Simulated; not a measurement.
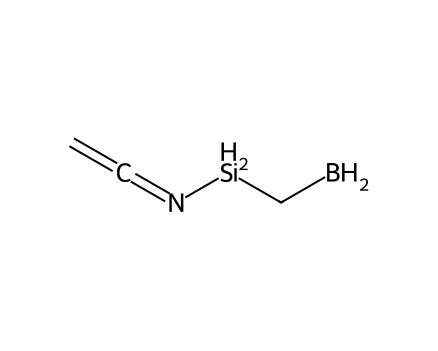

Figure made from data computed with an electronic-structure code.

Skeletal drawing of a molecule.

Give its SMILES.

BC[SiH2]N=C=C

What is the molecular formula?

C3H8BNSi.

An optimisation with PBE-D4/def2-SVP gave a structure of which point group?

C1. Other conformers may differ.

The run behind this (14 atoms in its input) took 57 s on 4 threads of Arm Neoverse V1. The host was shared, and the program was a development build.
